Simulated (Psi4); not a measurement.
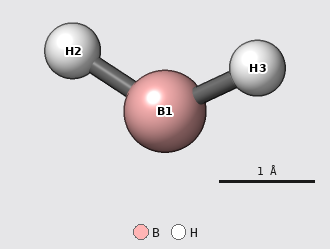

**Figure 1.** The starting structure (ball-and-stick view, seen at a tilt; atoms are numbered from 1 in the order of the input).

# BH$_{2}$: geometry relaxation (part 1 of 3)

System: BH$_{2}$, multiplicity 2.
Method: PBE0/def2-TZVP, UKS, dispersion D4 (Psi4 1.11).

## The input (calc.inp)
```
memory 1600 MB

molecule geom {
  0 2
  B     -0.027300    -0.004000    -0.030800
  H     -1.012500    -0.649100     0.186200
  H      0.034200     0.889600    -0.825600
  units angstrom
  symmetry c1
}

set {
  basis def2-TZVP
  reference uks
  geom_maxiter 50
}

energy_value, wavefunction = optimize('pbe0-d4', return_wfn=True)
```

Launch command:
```bash
psi4 -n 1 calc.inp calc.out
```

## Output
```
Psi4 1.11 release

gradient() will perform analytic gradient computation.

   => Loading Basis Set <=

    Name: DEF2-TZVP
    Role: ORBITAL
    Keyword: BASIS

   => PBE0-D4(BJ,EEQ)ATM: Empirical Dispersion <=

        a1 =       0.400856
        a2 =       5.029288
       alp =      16.000000
        s6 =       1.000000
        s8 =       1.200655
        s9 =       1.000000
        ga =       3.000000
        gc =       2.000000
        wf =       6.000000

         ---------------------------------------------------------
                                   SCF
                              UKS Reference
                        1 Threads,   1525 MiB Core
         ---------------------------------------------------------

  ==> Geometry <==

    Molecular point group: c1
    Full point group: Cs

    Geometry (in Angstrom), charge = 0, multiplicity = 2:

       Center              X                  Y                   Z               Mass
    ------------   -----------------  -----------------  -----------------  -----------------
         B           -0.044372128340    -0.074215814064     0.000000000000    11.009305360000
         H           -0.666712141865     0.948796872840     0.000000000000     1.007825032230
         H            1.151425554161    -0.138076228441    -0.000000000000     1.007825032230

  Running in c1 symmetry.

  Rotational constants: A =     31.69243  B =      7.45578  C =      6.03583 [cm^-1]
  Rotational constants: A = 950115.01371  B = 223518.73869  C = 180949.55862 [MHz]
  Nuclear repulsion =    4.668944316921309

  Charge       = 0
  Multiplicity = 2
  Electrons    = 7
  Nalpha       = 4
  Nbeta        = 3

  ==> Algorithm <==

  SCF Algorithm Type is DF.
  DIIS enabled.
  MOM disabled.
  Fractional occupation disabled.
  Guess Type is SAD.
  Energy threshold   = 1.00e-08
  Density threshold  = 1.00e-08
  Integral threshold = 1.00e-12

  ==> Primary Basis <==

  Basis Set: DEF2-TZVP
    Blend: DEF2-TZVP
    Number of shells: 19
    Number of basis functions: 43
    Number of Cartesian functions: 48
    Spherical Harmonics?: true
    Max angular momentum: 3

  ==> DFT Potential <==

   => LibXC <=

    Version 7.1.2

   => Composite Functional: PBE0-D4BJEEQATM <=

    PBE0-d4bjeeqatm Hyb-GGA Exchange-Correlation Functional

    Deriv               =              1
    GGA                 =           TRUE
    Meta                =          FALSE

    Exchange Hybrid     =           TRUE
    MP2 Hybrid          =          FALSE

   => Exchange Functionals <=

    0.7500   Perdew, Burke & Ernzerhof

   => Exact (HF) Exchange <=

    0.2500               HF

   => Correlation Functionals <=

    1.0000   Perdew, Burke & Ernzerhof

   => LibXC Density Thresholds  <==

    XC_HYB_GGA_XC_PBEH:  1.00E-15

   => Molecular Quadrature <=

    Radial Scheme          =       TREUTLER
    Pruning Scheme         =           NONE
    Nuclear Scheme         =       TREUTLER

    Blocking Scheme        =         OCTREE
    BS radius alpha        =              1
    Pruning alpha          =              1
    Radial Points          =             75
    Spherical Points       =            302
    Total Points           =          66252
    Total Blocks           =            554
    Max Points             =            256
    Max Functions          =             43
    Weights Tolerance      =       1.00E-15

   => Loading Basis Set <=

    Name: (DEF2-TZVP AUX)
    Role: JKFIT
    Keyword: DF_BASIS_SCF

  ==> Integral Setup <==

  DFHelper Memory: AOs need 0.002 GiB; user supplied 1.037 GiB.
  SCF_SUBTYPE=INCORE selected. In-core MEM_DF algorithm will be used.
  Using in-core AOs.

  ==> MemDFJK: Density-Fitted J/K Matrices <==

    J tasked:                   Yes
    K tasked:                   Yes
    wK tasked:                   No
    Memory [MiB]:              1061
    Algorithm:                 Core
    Schwarz Cutoff:           1E-12
    Mask sparsity (%):       0.0000
    Fitting Condition:        1E-10

   => Auxiliary Basis Set <=

  Basis Set: (DEF2-TZVP AUX)
    Blend: DEF2-UNIVERSAL-JKFIT
    Number of shells: 37
    Number of basis functions: 111
    Number of Cartesian functions: 129
    Spherical Harmonics?: true
    Max angular momentum: 4

  Cached 100.0% of DFT collocation blocks in 0.081 [GiB].

  Minimum eigenvalue in the overlap matrix is 9.5245209490E-03.
  Reciprocal condition number of the overlap matrix is 1.9019349753E-03.
    Using symmetric orthogonalization.

  ==> Pre-Iterations <==

  SCF Guess: Superposition of Atomic Densities via on-the-fly atomic UHF (no occupation information).

   -------------------------
    Irrep   Nso     Nmo
   -------------------------
     A         43      43
   -------------------------
    Total      43      43
   -------------------------

  ==> Iterations <==

                           Total Energy        Delta E     RMS |[F,P]|

   @DF-UKS iter SAD:   -25.40628225183992   -2.54063e+01   0.00000e+00
   @DF-UKS iter   1:   -25.86996692780793   -4.63685e-01   4.18847e-03 ADIIS/DIIS
   @DF-UKS iter   2:   -25.88944270581634   -1.94758e-02   1.90560e-03 ADIIS/DIIS
   @DF-UKS iter   3:   -25.89440518135265   -4.96248e-03   2.19889e-04 ADIIS/DIIS
   @DF-UKS iter   4:   -25.89447338929769   -6.82079e-05   3.51775e-05 DIIS
   @DF-UKS iter   5:   -25.89447535414814   -1.96485e-06   4.67113e-06 DIIS
   @DF-UKS iter   6:   -25.89447541597614   -6.18280e-08   1.22684e-06 DIIS
   @DF-UKS iter   7:   -25.89447542089484   -4.91870e-09   2.44424e-07 DIIS
   @DF-UKS iter   8:   -25.89447542111111   -2.16268e-10   3.09695e-08 DIIS
   @DF-UKS iter   9:   -25.89447542111432   -3.21165e-12   4.53459e-09 DIIS
  Energy and wave function converged.

  ==> Post-Iterations <==

   Electrons on quadrature grid:
      Nalpha   =    4.0000001755 ; deviation = 1.755e-07
      Nbeta    =    3.0000001214 ; deviation = 1.214e-07
      Ntotal   =    7.0000002969 ; deviation = 2.969e-07

   @Spin Contamination Metric:   1.766975955E-03
   @S^2 Expected:                7.500000000E-01
   @S^2 Observed:                7.517669760E-01
   @S   Expected:                5.000000000E-01
   @S   Observed:                5.000000000E-01

    Orbital Energies [Eh]
    ---------------------

    Alpha Occupied:

       1A     -6.835013     2A     -0.525173     3A     -0.384008
       4A     -0.232742

    Alpha Virtual:

       5A     -0.085994     6A      0.071495     7A      0.105170
       8A      0.119270     9A      0.152894    10A      0.160189
      11A      0.163845    12A      0.375656    13A      0.384956
      14A      0.393010    15A      0.444953    16A      0.449116
      17A      0.629433    18A      0.706238    19A      0.719708
      20A      0.872374    21A      0.873294    22A      0.911505
      23A      1.425686    24A      1.479881    25A      1.493600
      26A      1.649432    27A      1.689152    28A      1.713503
      29A      1.747009    30A      1.758758    31A      1.776024
      32A      1.782269    33A      1.876473    34A      1.910413
      35A      2.100276    36A      2.356900    37A      2.390516
      38A      2.630992    39A      2.754453    40A      2.868540
      41A      2.937026    42A      3.130393    43A     13.940207

    Beta Occupied:

       1A     -6.822589     2A     -0.498203     3A     -0.374270

    Beta Virtual:

       4A     -0.062758     5A     -0.054948     6A      0.083676
       7A      0.117824     8A      0.136183     9A      0.176297
      10A      0.184835    11A      0.197537    12A      0.383632
      13A      0.432231    14A      0.437914    15A      0.454324
      16A      0.481495    17A      0.650292    18A      0.717722
      19A      0.739691    20A      0.881506    21A      0.926770
      22A      0.943002    23A      1.454229    24A      1.486867
      25A      1.508737    26A      1.686296    27A      1.743580
      28A      1.755104    29A      1.792351    30A      1.794395
      31A      1.825160    32A      1.848305    33A      1.912575
      34A      1.926244    35A      2.132801    36A      2.375768
      37A      2.397756    38A      2.667460    39A      2.767797
      40A      2.881509    41A      2.947688    42A      3.142323
      43A     13.957847

    Final Occupation by Irrep:
              A
    DOCC [     3 ]
    SOCC [     1 ]
    NA   [     4 ]
    NB   [     3 ]

  @DF-UKS Final Energy:   -25.89447542111432

   => Energetics <=

    Nuclear Repulsion Energy =              4.6689443169213085
    One-Electron Energy =                 -42.9138962448887753
    Two-Electron Energy =                  15.8942260221870413
    DFT Exchange-Correlation Energy =      -3.5434100360682503
    Empirical Dispersion Energy =          -0.0003394792656486
    VV10 Nonlocal Energy =                  0.0000000000000000
    Total Energy =                        -25.8944754211143220

  UHF NO Occupations:
  HONO-2 :    2  A 1.9997759
  HONO-1 :    3  A 1.9993408
  HONO-0 :    4  A 1.0000000
  LUNO+0 :    5  A 0.0006592
  LUNO+1 :    6  A 0.0002241
  LUNO+2 :    7  A 0.0000005
  LUNO+3 :    8  A 0.0000000

Computation Completed

Properties will be evaluated at   0.000000,   0.000000,   0.000000 [a0]

Properties computed using the SCF density matrix

 Multipole Moments:

 ------------------------------------------------------------------------------------
     Multipole            Electronic (a.u.)      Nuclear  (a.u.)        Total (a.u.)
 ------------------------------------------------------------------------------------

 L = 1.  Multiply by 2.5417464519 to convert [e a0] to [Debye]
 Dipole X            :         -0.4034911            0.4967197            0.0932286
 Dipole Y            :         -0.6748029            0.8308022            0.1559993
 Dipole Z            :         -0.0000000           -0.0000000           -0.0000000
 Magnitude           :                                                    0.1817343

 ------------------------------------------------------------------------------------

	total time  =          3 seconds =       0.05 minutes

         ------------------------------------------------------------
                                   SCF GRAD
         ------------------------------------------------------------

  ==> Geometry <==

    Molecular point group: c1
    Full point group: Cs

    Geometry (in Angstrom), charge = 0, multiplicity = 2:

       Center              X                  Y                   Z               Mass
    ------------   -----------------  -----------------  -----------------  -----------------
         B           -0.044372128340    -0.074215814064     0.000000000000    11.009305360000
         H           -0.666712141865     0.948796872840     0.000000000000     1.007825032230
         H            1.151425554161    -0.138076228441    -0.000000000000     1.007825032230

  Nuclear repulsion =    4.668944316921309

  ==> Basis Set <==

  Basis Set: DEF2-TZVP
    Blend: DEF2-TZVP
    Number of shells: 19
    Number of basis functions: 43
    Number of Cartesian functions: 48
    Spherical Harmonics?: true
    Max angular momentum: 3

  ==> DFJKGrad: Density-Fitted SCF Gradients <==

    Gradient:                    1
    J tasked:                  Yes
    K tasked:                  Yes
    wK tasked:                  No
    Integrals threads:           1
    Memory [MiB]:             1144
    Schwarz Cutoff:          1E-12
    Fitting Condition:       1E-10

   => Auxiliary Basis Set <=

  Basis Set: (DEF2-TZVP AUX)
    Blend: DEF2-UNIVERSAL-JKFIT
    Number of shells: 37
    Number of basis functions: 111
    Number of Cartesian functions: 129
    Spherical Harmonics?: true
    Max angular momentum: 4

   => Molecular Quadrature <=

    Radial Scheme          =       TREUTLER
    Pruning Scheme         =           NONE
    Nuclear Scheme         =       TREUTLER

    Blocking Scheme        =         OCTREE
    BS radius alpha        =              1
    Pruning alpha          =              1
    Radial Points          =             75
    Spherical Points       =            302
    Total Points           =          66252
    Total Blocks           =            554
    Max Points             =            256
    Max Functions          =             43
    Weights Tolerance      =       1.00E-15

  -Total Gradient:
     Atom            X                  Y                   Z
    ------   -----------------  -----------------  -----------------
       1       -0.003853899369    -0.006397560570    -0.000000000000
       2        0.001849307941     0.003236306452    -0.000000000000
       3        0.002003483732     0.003159402877     0.000000000000

	total time  =          1 seconds =       0.02 minutes

    			-----------------------------------------

    			 OPTKING 3.0: for geometry optimizations

    			        with contributions from

    			-----------------------------------------

	                            ===> Fragment 1 <==

	 Z (Atomic Numbers)          Masses                          Geom
	       5.000000            11.009305         -0.08385117 -0.14024756  0.00000000
	       1.000000             1.007825         -1.25990335  1.79296624  0.00000000
	       1.000000             1.007825          2.17587895 -0.26092626 -0.00000000

	 - Coordinate -           - BOHR/RAD -       - ANG/DEG -
	 R(1,2)           =         2.262833           1.197440
	 R(1,3)           =         2.262950           1.197502
	 B(2,1,3)         =         2.170679         124.370763

	        --- Internal Coordinate Step in ANG or DEG, aJ/ANG or AJ/DEG ---
	-------------------------------------------------------------------------------
	           Coordinate      Previous         Force          Change          New
	           ----------      --------        ------          ------        ------
	               R(1,2)       1.19744       -0.01486       -0.00384       1.19360
	               R(1,3)       1.19750       -0.01510       -0.00390       1.19360
	             B(2,1,3)     124.37076        0.00056        2.63766     127.00843
	-------------------------------------------------------------------------------

	                                 ==> Convergence Check <==

	Measures of convergence in internal coordinates in au.

	Criteria marked as inactive (o), active & met (*), and active & unmet ( ).

	----------------------------------------------------------------------------------------------~
	   Step    Total Energy     Delta E     Max Force     RMS Force      Max Disp      RMS Disp   ~
	----------------------------------------------------------------------------------------------~
	  Convergence Criteria     1.00e-06 *    3.00e-04 *             o    1.20e-03 *             o~
	----------------------------------------------------------------------------------------------~
	     1     -25.89447542   -2.59e+01      7.38e-03      4.51e-03 o    4.60e-02      2.72e-02 o  ~
	----------------------------------------------------------------------------------------------

Next Geometry in Ang
	Fragment 1 (Ang)

	    B  -0.0353747796  -0.0592063438   0.0000000000
	    H  -0.6790356662   0.9459759897   0.0000000000
	    H   1.1547517297  -0.1502648155  -0.0000000000

    Structure for next step:
    Molecular point group: c1
    Full point group: Cs

    Geometry (in Angstrom), charge = 0, multiplicity = 2:
```

The Psi4 run behind this (3 atoms in its input) needed 12 s on one thread of AMD EPYC 7R43 (Zen 3). The host was shared with other jobs.
